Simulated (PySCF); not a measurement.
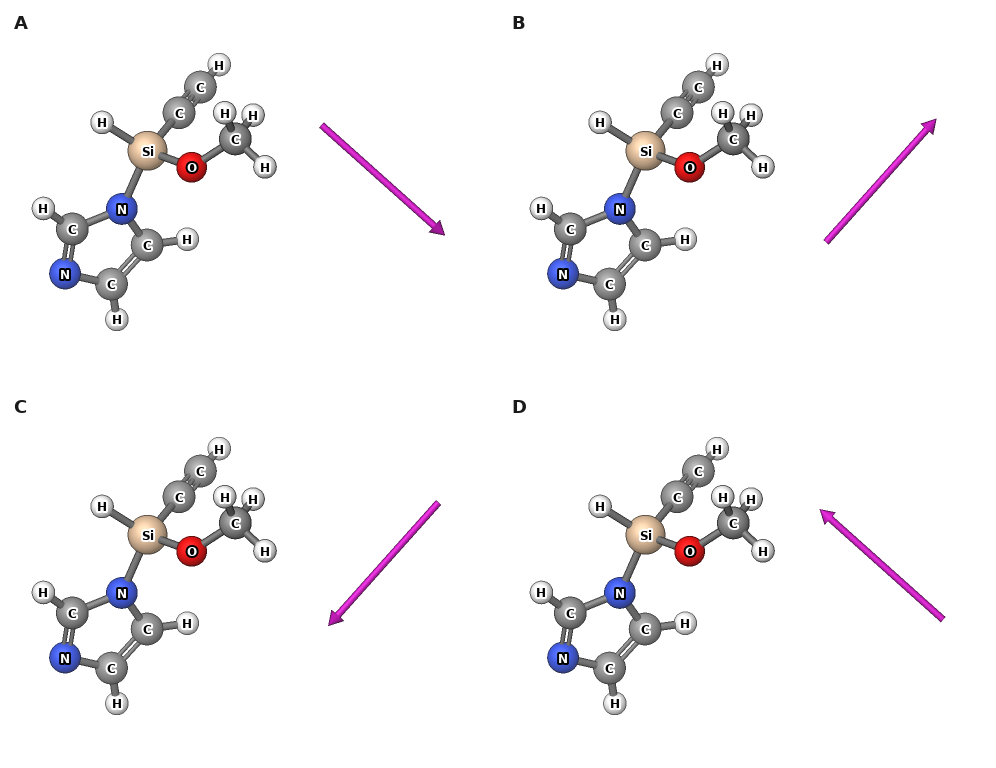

The same molecule four times, each with an arrow. Computed geometry: PBE0-D3(BJ)/def2-SVP optimisation. No frequency run is at hand to confirm it as a minimum. Method: PBE0/def2-SVPD, gas phase (PySCF 2.14.0).

**Which arrow points along the dipole moment, from the negative to the positive end?**

B. The dipole moment is 5.05 D.

Timing: the TDDFT PBE0/def2-SVPD run behind this (18 atoms in its input) took 6.8 min of wall time on one thread of Intel Xeon at 2.7 GHz, with a peak memory of 1.1 GiB. The host was shared, so the time is rough.
